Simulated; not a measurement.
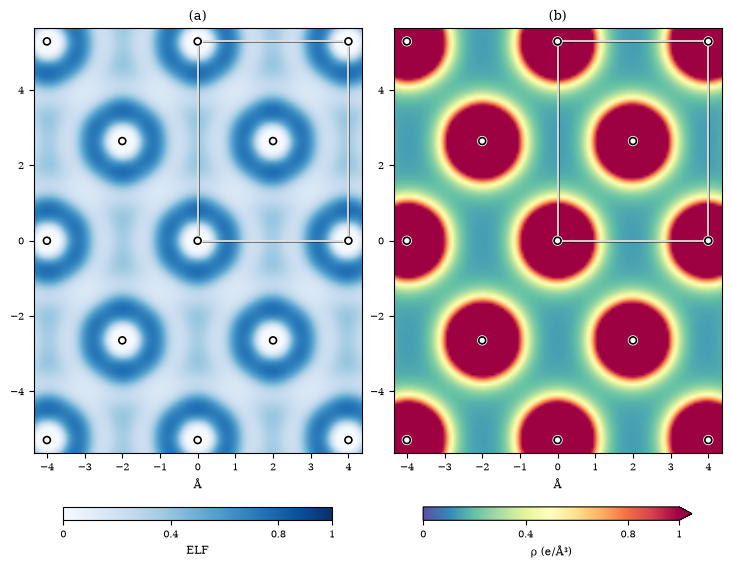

The picture shows: Pa. (a) ELF; (b) valence charge density (pseudo) on the (101̄) plane of the conventional cell. Circles mark the nuclei in the plane (Pa).

Space group I4/mmm; a generated structure, not necessarily the stable one; built by placing these elements on a known structure type; computed pressure about −9 GPa in this cell; computed without spin polarisation.

Theory: DFT PBE, scalar-relativistic, plane waves, PAW.

In a PAW calculation such maps are meaningful between the atoms, not at the nuclei.

Input file:

```
crystal:
  lattice:
    - [-2.0005248497, 2.0005248497, 1.7306540475]
    - [2.0005248497, -2.0005248497, 1.7306540475]
    - [2.0005248497, 2.0005248497, -1.7306540475]
  atoms:
    - { symbol: Pa, position: [0.0, 0.0, 0.0] }
basis:
  ecutwfc: 420
kpoints:
  mp_grid: { grid: [20, 20, 20] }
hamiltonian:
  xc: pbe
scf:
  occupations: { method: gaussian, width: 0.15 }
output:
  forces: true
  stress: true
  eigenvalues: true
  write_density: true
  write_potential: true
  elf: true
  volumetric_format: npy
```

Command:

```sh
dft run input.yaml --threads 2 --pin off --max-ram 5120MiB --backend cpu --events-out ev --progress --plain --runs-dir out
```

Below, planes, directions and counts refer to the conventional cell (a = 4.00 Å, b = 4.00 Å, c = 3.46 Å, α = 90.00°, β = 90.00°, γ = 90.00°).

### What does the map show?

The section cuts through Pa sites.
Pa–Pa (3.32 Å): ρ is about 0.21 e/Å³ halfway; the ELF is about 0.15 at the midpoint (no localised pair shows between them).
Between the atoms the lowest density in this plane is 0.14 e/Å³.
The features right at Pa lie inside the PAW spheres, where the map follows smoothed inner orbitals and isn't to be read closely.

Timing: the PBE single point behind this took 6.7 s (wall time) on 2 threads of Arm Neoverse V2, with a peak memory of 0.53 GiB. The host was shared with other jobs. The program was a development build.
